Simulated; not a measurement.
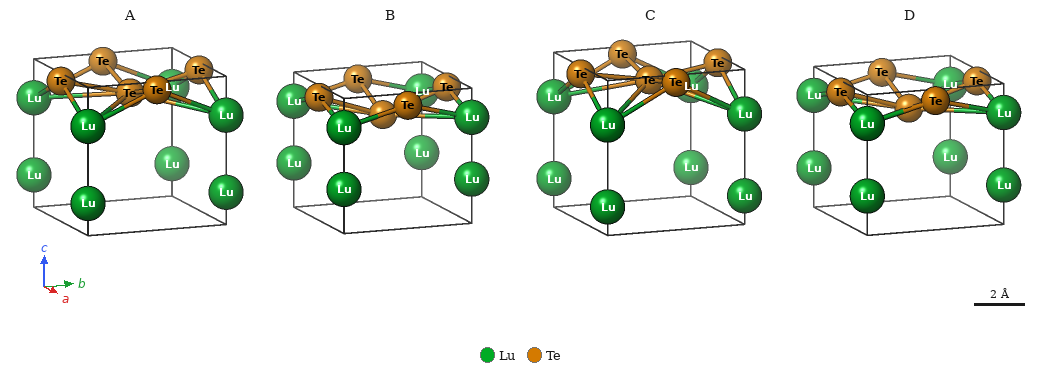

4 geometries from one relaxation of solid Lu₂Te₃ (a generated structure, set up in P4mm) (coarse preliminary run), in shuffled order. The picture is a ball-and-stick view of the cell of the calculation, seen slightly off an axis.

The calculation used an electronic-structure code, DFT PBE, scalar-relativistic, plane waves, PAW. Set-up: plane-wave cutoff 420 eV; k-point mesh 4 × 4 × 4; occupations gaussian; smearing width 0.1 eV; no spin polarisation; cell and atoms relaxed; force threshold 0.04 eV/Å; at most 70 steps.

Question: Order the frames from highest to lowest energy.

Answer: B, D, A, C. They are steps 0, 2, 4, 9, at +520 meV per atom, +158 meV per atom, +33.1 meV per atom relative to the last. The largest move relative to the cell is that of a Lu atom, 0.90 Å along −c. By element the largest moves are Lu 0.90 Å, Te 0.84 Å. The drawn cell changes as follows: a = b 5.494 → 5.891 Å (+7.2 %), c 5.528 → 6.341 Å (+14.7 %); the volume changes by +31.9 %. Some distances before and after: Lu–Lu 2.528 → 3.350 Å, Lu–Te 2.835 → 3.312 Å, Lu–Te 3.891 → 4.294 Å, Lu–Te 3.582 → 3.294 Å. Among the angles between lasting bonds that change: Lu–Te–Lu 100.2° → 126.8°, Te–Lu–Te 100.2° → 126.8°, Te–Lu–Te 151.3° → 125.6°. The space group stays P4mm (No. 99). After 7 accepted moves (9 points after the start) the energy has fallen by 520 meV per atom. Largest force component: 4.3 eV/Å at the start, 0.037 eV/Å at the end. Pressure: 10.63 GPa at the start and 0.13 GPa at the end. The line search rejected the trial step at point 6 of the run. The SCF was repeated once at an unchanged geometry on a basis and grid sized afresh for the cell, which shifted the energy by 4.4 meV per atom at most.

Run time: the PBE cell relaxation behind this (5 atoms in its input) took 2.3 min of wall time on one thread of Intel Xeon 6975P-C (Granite Rapids), with a peak memory of 0.6 GiB. Command: `dft run input.yaml --threads 1 --pin off --max-ram 2560MiB --backend cpu --events-out ev --progress --plain --runs-dir out`. The host was shared, and the program was a development build.
